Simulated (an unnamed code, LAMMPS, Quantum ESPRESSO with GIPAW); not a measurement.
# Si6Al2H4O17: from melt to NMR spectrum, part 2 of 4

LAMMPS, the unnamed code and Quantum ESPRESSO with GIPAW; PBE.

So far. Step 1 (Making the glass): After the quench: 4 Li replaced by H on a nearby anion, under-bonded ones first and one H each.

### 2. Relaxation by DFT (continued)

Level of this step: DFT, PBE-D3(BJ), plane waves, PAW, scalar-relativistic, relaxation; PAW set soft_1 (unnamed code).

Relaxation path:

| step | energy less that of the first step (eV) | largest force component (eV/Å) | pressure (GPa) | volume (Å³) |
| --- | --- | --- | --- | --- |
| 1 | 0.0000 | 4.8251 | 7.09 | 350.28 |
| 2 | -1.5463 | 2.9522 | 3.78 | 349.27 |
| 3 | -2.7426 | 1.2164 | -0.45 | 352.20 |
| 4 | -2.9909 | 0.4665 | -0.42 | 349.21 |
| 5 | -3.1388 | 0.7962 | -0.70 | 345.73 |
| 6 | -3.2204 | 0.3135 | 0.09 | 342.42 |
| 7 | -3.1815 | 0.4185 | 0.11 | 342.69 |
| 8 | -3.2406 | 0.4142 | 0.01 | 342.93 |
| 9 | -3.2450 | 0.1210 | -0.11 | 343.08 |
| 10 | -3.2330 | 0.3940 | 0.21 | 342.95 |
| 11 | -3.2523 | 0.0567 | 0.00 | 342.62 |
| 12 | -3.2507 | 0.1613 | 0.02 | 341.74 |
| 13 | -3.2551 | 0.0360 | -0.01 | 342.73 |
| 14* | -3.2503 | 0.0369 | -0.04 | 342.73 |

Relaxation steps marked * repeat the geometry before them on a plane-wave basis chosen anew for their cell, so energy and pressure can jump there. Relaxation steps 7, 10, 12 were tried and not accepted.

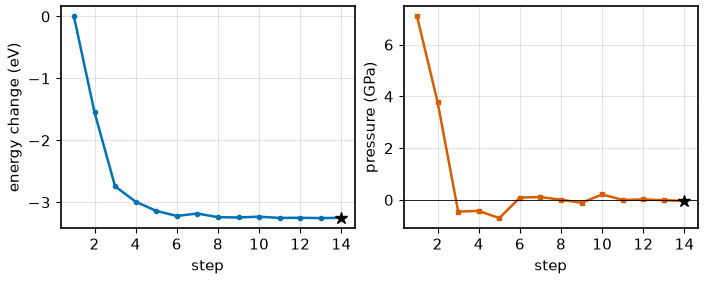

Energy and pressure along the relaxation. Stars mark steps on a basis chosen anew.

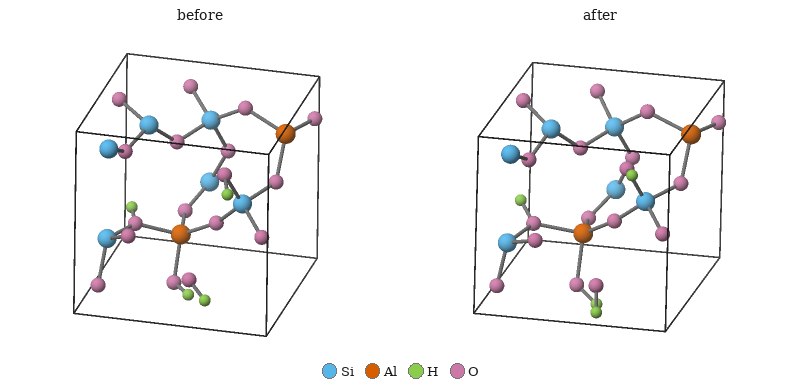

The structure before and after the relaxation, drawn at the same scale.

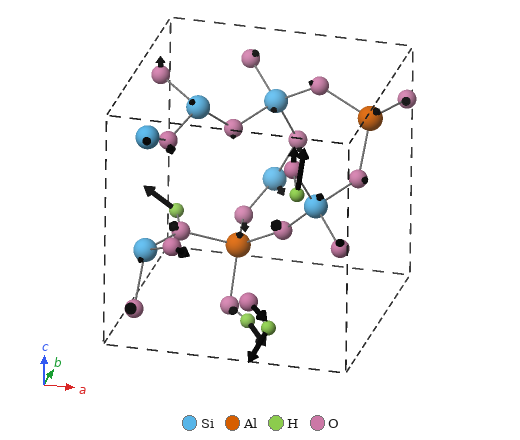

Displacements in the relaxation, exaggerated, measured against the changing cell; the longest in the cell stands for 0.78 Å.

| cell as run | before | after | change |
| --- | --- | --- | --- |
| a (Å) | 7.049 | 6.984 | -0.9 % |
| b (Å) | 7.049 | 7.087 | +0.5 % |
| c (Å) | 7.049 | 6.939 | -1.6 % |
| α (°) | 90.00 | 92.44 | +2.7 % |
| β (°) | 90.00 | 88.04 | -2.2 % |
| γ (°) | 90.00 | 88.04 | -2.2 % |
| volume (Å³/atom) | 12.08 | 11.82 | -2.2 % |

The atoms that moved most (Å, as changes of fractional coordinates times the final cell):

| atom | dx | dy | dz | length |
| --- | --- | --- | --- | --- |
| H11 | 0.098 | 0.023 | 0.770 | 0.776 |
| H9 | -0.462 | -0.158 | 0.404 | 0.634 |
| H10 | -0.192 | -0.405 | -0.407 | 0.605 |
| H12 | 0.222 | 0.195 | -0.455 | 0.542 |
| O22 | 0.312 | -0.233 | -0.135 | 0.412 |
| O28 | 0.177 | 0.174 | -0.176 | 0.304 |
| O23 | -0.088 | -0.197 | 0.183 | 0.283 |
| O14 | -0.126 | 0.224 | -0.110 | 0.280 |

Final coordinates:

```cif
data_structure
_symmetry_space_group_name_H-M 'P 1'
_symmetry_Int_Tables_number 1
_cell_length_a 6.9843
_cell_length_b 7.0868
_cell_length_c 6.9392
_cell_angle_alpha 92.435
_cell_angle_beta 88.035
_cell_angle_gamma 88.036
_cell_volume 342.73
loop_
_atom_site_label
_atom_site_type_symbol
_atom_site_fract_x
_atom_site_fract_y
_atom_site_fract_z
_atom_site_occupancy
Si1 Si 0.48198 0.82600 0.75820 1
Si2 Si 0.10440 0.22221 0.31703 1
Si3 Si 0.23997 0.50279 0.85694 1
Si4 Si 0.46213 0.95367 0.34793 1
Si5 Si 0.14274 0.10009 0.87282 1
Si6 Si 0.76926 0.40279 0.54277 1
Al7 Al 0.90405 0.74413 0.79402 1
Al8 Al 0.41441 0.52918 0.27391 1
H9 H 0.08369 0.53271 0.42575 1
H10 H 0.64967 0.95526 0.09105 1
H11 H 0.75107 0.19873 0.77460 1
H12 H 0.53046 0.39129 0.94318 1
O13 O 0.68976 0.32234 0.75380 1
O14 O 0.07040 0.16768 0.09356 1
O15 O 0.37567 0.76489 0.25742 1
O16 O 0.55595 0.91339 0.55683 1
O17 O 0.98217 0.97730 0.77126 1
O18 O 0.35991 0.63298 0.70736 1
O19 O 0.34556 0.98134 0.88153 1
O20 O 0.89951 0.58980 0.58021 1
O21 O 0.66542 0.77507 0.88467 1
O22 O 0.62138 0.04163 0.20400 1
O23 O 0.59919 0.44150 0.39934 1
O24 O 0.05879 0.62201 0.94912 1
O25 O 0.41179 0.44029 0.02009 1
O26 O 0.18480 0.29815 0.76283 1
O27 O 0.90956 0.23051 0.44627 1
O28 O 0.28134 0.10389 0.39853 1
O29 O 0.17621 0.45007 0.33855 1
```

### 3. Electric field gradients

Nuclei with spin above ½ feel the field gradient, which sets the width and offset of their lines. It is a ground-state property, so one SCF run gives it.

This step: DFT, PBE, plane waves, PAW, scalar-relativistic, field gradients; PAW set soft_1, on the relaxed atoms.

input.yaml reads:

```yaml
crystal:
  lattice:
    - [6.98217935, 0.121864, 0.12068844]
    - [0.121864, 7.0842047, -0.15009437]
    - [0.12068844, -0.15009437, 6.93647858]
  atoms:
    - { symbol: Si, position: [0.48197791, 0.82600249, 0.75819517] }
    - { symbol: Si, position: [0.10440259, 0.22220837, 0.31702656] }
[... 21 atom lines left out ...]
    - { symbol: O, position: [0.05878902, 0.62200835, 0.94911574] }
    - { symbol: O, position: [0.41178788, 0.44029087, 0.02008624] }
    - { symbol: O, position: [0.18480423, 0.29814987, 0.76282653] }
    - { symbol: O, position: [0.90956186, 0.23050742, 0.44627041] }
    - { symbol: O, position: [0.28134374, 0.10388763, 0.39852904] }
    - { symbol: O, position: [0.17620726, 0.45007146, 0.3385549] }
  symmetry: { detect: false }
kpoints:
  mp_grid: { grid: [2, 2, 2] }
scf:
  occupations: { method: fixed }
hamiltonian:
  xc: pbe
  pseudopotentials: { kind: paw, frozen_core: stored, paw: { folder: soft_1 } }
output:
  forces: true
  stress: true
  efg:
    quadrupole_moments_barn: { Al: 0.1466, H: 0.00285783, O: -0.02558 }
  write_density: true
  write_potential: true
  elf: true
  volumetric_format: npy
```

On the command line:

```
$ dft run input.yaml --threads 4 --pin off --max-ram 14336MiB --backend cpu --events-out ev --progress --plain --runs-dir out
```

Numbers of over 12 decimals in the logs are rounded to 6 here.

The log of the run:

```text
[... set-up, SCF cycles and energies left out ...]
--- PAW observables at the nuclei: V_zz in 10²¹ V/m², potentials from the cell's mean, atoms counted from 1 ---
  atom   1  Si V_zz =    -1.742329   η = 0.6618   by run symmetry: not_imposed
            electrostatic potential = -1354.227662 V   contact ρ = none
  atom   2  Si V_zz =    +3.647657   η = 0.6933   by run symmetry: not_imposed
            electrostatic potential = -1353.744727 V   contact ρ = none
  atom   3  Si V_zz =    +4.684833   η = 0.3472   by run symmetry: not_imposed
            electrostatic potential = -1353.835615 V   contact ρ = none
  atom   4  Si V_zz =    -1.888274   η = 0.8888   by run symmetry: not_imposed
            electrostatic potential = -1354.735756 V   contact ρ = none
  atom   5  Si V_zz =    -2.419424   η = 0.6891   by run symmetry: not_imposed
            electrostatic potential = -1354.091858 V   contact ρ = none
  atom   6  Si V_zz =    -1.862239   η = 0.8142   by run symmetry: not_imposed
            electrostatic potential = -1354.231663 V   contact ρ = none
  atom   7  Al V_zz =    +2.202173   η = 0.1865   by run symmetry: not_imposed   C_q = +7.8062 MHz
            electrostatic potential = -1225.471384 V   contact ρ = none
  atom   8  Al V_zz =    -3.534898   η = 0.8444   by run symmetry: not_imposed   C_q = -12.5304 MHz
            electrostatic potential = -1225.085190 V   contact ρ = none
  atom   9  H  V_zz =    +2.304774   η = 0.1832   by run symmetry: not_imposed   C_q = +0.1593 MHz
            electrostatic potential = -35.017775 V   contact ρ = none
  atom  10  H  V_zz =    +3.586319   η = 0.0666   by run symmetry: not_imposed   C_q = +0.2478 MHz
            electrostatic potential = -36.889299 V   contact ρ = none
  atom  11  H  V_zz =    +3.815190   η = 0.0845   by run symmetry: not_imposed   C_q = +0.2636 MHz
            electrostatic potential = -36.063757 V   contact ρ = none
  atom  12  H  V_zz =    +2.591552   η = 0.1387   by run symmetry: not_imposed   C_q = +0.1791 MHz
            electrostatic potential = -34.909879 V   contact ρ = none
  atom  13  O  V_zz =   +12.127985   η = 0.9591   by run symmetry: not_imposed   C_q = -7.5014 MHz
            electrostatic potential = -618.118440 V   contact ρ = none
  atom  14  O  V_zz =   +10.306618   η = 0.0671   by run symmetry: not_imposed   C_q = -6.3749 MHz
            electrostatic potential = -618.370097 V   contact ρ = none
  atom  15  O  V_zz =    +6.339421   η = 0.2808   by run symmetry: not_imposed   C_q = -3.9211 MHz
            electrostatic potential = -619.531026 V   contact ρ = none
  atom  16  O  V_zz =    +9.010278   η = 0.3466   by run symmetry: not_imposed   C_q = -5.5731 MHz
            electrostatic potential = -618.745533 V   contact ρ = none
  atom  17  O  V_zz =    +7.335288   η = 0.2692   by run symmetry: not_imposed   C_q = -4.5370 MHz
            electrostatic potential = -619.190870 V   contact ρ = none
  atom  18  O  V_zz =    +9.042316   η = 0.4844   by run symmetry: not_imposed   C_q = -5.5929 MHz
            electrostatic potential = -618.254294 V   contact ρ = none
  atom  19  O  V_zz =    +9.559401   η = 0.2656   by run symmetry: not_imposed   C_q = -5.9127 MHz
            electrostatic potential = -618.641984 V   contact ρ = none
  atom  20  O  V_zz =    -6.886711   η = 0.9746   by run symmetry: not_imposed   C_q = +4.2596 MHz
            electrostatic potential = -618.872899 V   contact ρ = none
  atom  21  O  V_zz =    +6.424958   η = 0.4842   by run symmetry: not_imposed   C_q = -3.9740 MHz
            electrostatic potential = -619.120779 V   contact ρ = none
  atom  22  O  V_zz =   +12.028985   η = 0.6080   by run symmetry: not_imposed   C_q = -7.4402 MHz
            electrostatic potential = -619.189841 V   contact ρ = none
  atom  23  O  V_zz =    +8.788120   η = 0.0861   by run symmetry: not_imposed   C_q = -5.4356 MHz
            electrostatic potential = -619.157195 V   contact ρ = none
  atom  24  O  V_zz =    +7.020243   η = 0.6711   by run symmetry: not_imposed   C_q = -4.3422 MHz
            electrostatic potential = -619.228397 V   contact ρ = none
  atom  25  O  V_zz =   -12.139232   η = 0.6045   by run symmetry: not_imposed   C_q = +7.5084 MHz
            electrostatic potential = -616.940039 V   contact ρ = none
  atom  26  O  V_zz =    +9.652173   η = 0.3789   by run symmetry: not_imposed   C_q = -5.9701 MHz
            electrostatic potential = -618.468430 V   contact ρ = none
  atom  27  O  V_zz =    +9.725992   η = 0.4123   by run symmetry: not_imposed   C_q = -6.0157 MHz
            electrostatic potential = -618.608691 V   contact ρ = none
  atom  28  O  V_zz =    +9.808056   η = 0.1576   by run symmetry: not_imposed   C_q = -6.0665 MHz
            electrostatic potential = -618.561805 V   contact ρ = none
  atom  29  O  V_zz =   -11.506397   η = 0.6834   by run symmetry: not_imposed   C_q = +7.1170 MHz
            electrostatic potential = -617.175488 V   contact ρ = none
--- Band table (eV; the first three rows and the last of 8) ---
[...]
```

Elapsed: 7.8 s, on 4 threads of Arm Neoverse V1, shared host; peak memory 1.1 GiB.

The largest coupling is 12.5 MHz, on Al8 (Al[4]).

### 4. The SCF step for GIPAW

gipaw.x reads the ground state of pw.x, so the SCF is repeated there with files that carry the core reconstruction and a tight threshold.

A patched development version of Quantum ESPRESSO. The PAW files were made with ld1.x from the pslibrary 1.0.0 recipes, with GIPAW reconstruction switched on.

scf.in reads:

```
&control
  calculation = 'scf'
  prefix = 'x'
  outdir = './tmp/'
  pseudo_dir = './'
/
&system
  ibrav = 0
  nat = 29
  ntyp = 4
  ecutwfc = 50
  ecutrho = 330
  nbnd = 68
  nosym = .true.
/
&electrons
  conv_thr = 1.0d-09
  mixing_beta = 0.7
  electron_maxstep = 100
/
ATOMIC_SPECIES
  Si 28.085 Si.pbe-n-kjpaw_psl.1.0.0-gipaw.UPF
  Al 26.982 Al.pbe-n-kjpaw_psl.1.0.0-gipaw.UPF
  H 1.008 H.pbe-kjpaw_psl.1.0.0-gipaw.UPF
  O 15.999 O.pbe-n-kjpaw_psl.1.0.0-gipaw.UPF
CELL_PARAMETERS angstrom
  6.98217935 0.12186400 0.12068844
  0.12186400 7.08420470 -0.15009437
  0.12068844 -0.15009437 6.93647858
ATOMIC_POSITIONS crystal
  Si 0.48197791 0.82600249 0.75819517
  Si 0.10440259 0.22220837 0.31702656
  Si 0.23997466 0.50278853 0.85693600
  Si 0.46213460 0.95366710 0.34792774
  Si 0.14274298 0.10008884 0.87282453
  Si 0.76925582 0.40278622 0.54276511
  Al 0.90405390 0.74412738 0.79401706
  Al 0.41440652 0.52918116 0.27391308
  H 0.08368901 0.53271056 0.42574540
  H 0.64966759 -0.04473940 0.09104886
  H 0.75106508 0.19873237 0.77460297
  H 0.53046026 0.39128762 -0.05682116
  O 0.68976351 0.32234312 0.75379858
  O 0.07039687 0.16768315 0.09355980
  O 0.37567313 0.76488888 0.25741677
  O 0.55595080 0.91338919 0.55682630
  O 0.98216874 0.97729661 0.77126038
  O 0.35990684 0.63297918 0.70735847
  O 0.34556437 0.98134279 0.88152515
  O 0.89950551 0.58979538 0.58021341
  O 0.66541554 0.77507386 0.88466636
  O 0.62137624 0.04163106 0.20399801
  O 0.59918953 0.44149596 0.39934262
  O 0.05878902 0.62200835 0.94911574
  O 0.41178788 0.44029087 0.02008624
  O 0.18480423 0.29814987 0.76282653
  O 0.90956186 0.23050742 0.44627041
  O 0.28134374 0.10388763 0.39852904
  O 0.17620726 0.45007146 0.33855490
K_POINTS automatic
  2 2 2 1 1 1
```

On the command line:

```
$ mpirun -np 4 pw.x -nk 2 -in scf.in > scf.out
```

The log of the run:

```text
bravais-lattice index     =            0
     lattice parameter (alat)  =      13.1984  a.u.
     unit-cell volume          =    2312.8731 (a.u.)^3
     number of atoms/cell      =           29
     number of atomic types    =            4
     number of electrons       =       136.00
     number of Kohn-Sham states=           68
     kinetic-energy cutoff     =      50.0000  Ry
     charge density cutoff     =     330.0000  Ry
     scf convergence threshold =      1.0E-09
     mixing beta               =       0.7000
     number of iterations used =            8  plain     mixing
     Exchange-correlation= SLA-PW-PBX-PBC
                           (   1   4   3   4   0   0   0)
[...]
Si                4.00    28.08500     Si( 1.00)
     Al                3.00    26.98200     Al( 1.00)
     H                 1.00     1.00800     H ( 1.00)
     O                 6.00    15.99900     O ( 1.00)

     No symmetry found
[...]
number of k points=     4
[...]
Dense  grid:   234097 G-vectors     FFT dimensions: (  80,  80,  75)

     Smooth grid:   110479 G-vectors     FFT dimensions: (  60,  64,  60)

     Check: negative core charge=   -0.000003

     Initial potential from superposition of free atoms

     starting charge     135.9920, renormalised to     136.0000
     Starting wfcs are  104 randomized atomic wfcs

     Self-consistent Calculation

     iteration #  1     ecut=    50.00 Ry     beta= 0.70
     Davidson diagonalization with overlap
     ethr =  1.00E-02,  avg # of iterations =  2.0

     total energy              =   -1069.39407527 Ry
     estimated scf accuracy    <       8.17604657 Ry

     iteration #  2     ecut=    50.00 Ry     beta= 0.70
     Davidson diagonalization with overlap
     ethr =  6.01E-03,  avg # of iterations =  6.2

     total energy              =   -1074.45340060 Ry
     estimated scf accuracy    <       1.89638707 Ry

     iteration #  3     ecut=    50.00 Ry     beta= 0.70
     Davidson diagonalization with overlap
     ethr =  1.39E-03,  avg # of iterations =  4.0

     total energy              =   -1074.56532446 Ry
     estimated scf accuracy    <       0.84238990 Ry

     iteration #  4     ecut=    50.00 Ry     beta= 0.70
     Davidson diagonalization with overlap
     ethr =  6.19E-04,  avg # of iterations =  4.8

     total energy              =   -1074.76806794 Ry
     estimated scf accuracy    <       0.08323775 Ry

     iteration #  5     ecut=    50.00 Ry     beta= 0.70
     Davidson diagonalization with overlap
     ethr =  6.12E-05,  avg # of iterations =  8.0

     total energy              =   -1074.91936537 Ry
     estimated scf accuracy    <       0.10655356 Ry

     iteration #  6     ecut=    50.00 Ry     beta= 0.70
     Davidson diagonalization with overlap
     ethr =  6.12E-05,  avg # of iterations =  2.0

     total energy              =   -1074.91247340 Ry
     estimated scf accuracy    <       0.02042568 Ry

[...]
total energy              =   -1074.93916746 Ry
[...]
iteration # 25     ecut=    50.00 Ry     beta= 0.70
     Davidson diagonalization with overlap
     ethr =  1.16E-11,  avg # of iterations =  4.5

     total energy              =   -1074.93916746 Ry
     estimated scf accuracy    <          3.4E-09 Ry

     iteration # 26     ecut=    50.00 Ry     beta= 0.70
     Davidson diagonalization with overlap
     ethr =  2.53E-12,  avg # of iterations =  5.0

     total energy              =   -1074.93916746 Ry
     estimated scf accuracy    <          1.4E-09 Ry

     iteration # 27     ecut=    50.00 Ry     beta= 0.70
     Davidson diagonalization with overlap
     ethr =  9.98E-13,  avg # of iterations =  3.0

     End of self-consistent calculation
     [one-electron energies left out]

!    total energy              =   -1074.93916746 Ry
     total all-electron energy =     -7017.696976 Ry
     estimated scf accuracy    <          8.1E-10 Ry

     The total energy is the sum of the following terms:
     one-electron contribution =    -336.97116708 Ry
     hartree contribution      =     242.92340081 Ry
     xc contribution           =    -174.75914391 Ry
     ewald contribution        =    -360.57157229 Ry
     one-center paw contrib.   =    -445.56068500 Ry

     convergence has been achieved in  27 iterations
[...]
JOB DONE.
```

[end of part 2 of 4]

[Banner, clock, file and message-heading lines were taken out of the pw.x and gipaw.x logs.]

[Logs are printed without paths, hosts, clocks, repeated set-up lines and the standing remarks that a program may print on its own settings, such as how far it seeks lower states.]

[Hosts, paths, dates, database ids (printed as entryN), source tags and the programs' standing remarks are cut or masked in the printed files.]

[Where a shifted k mesh is named, it is that of the shielding runs; field gradients and relaxations by the unnamed code can have run on the unshifted mesh.]

[This study's Quantum ESPRESSO runs used a patched development version (8.0dev).]
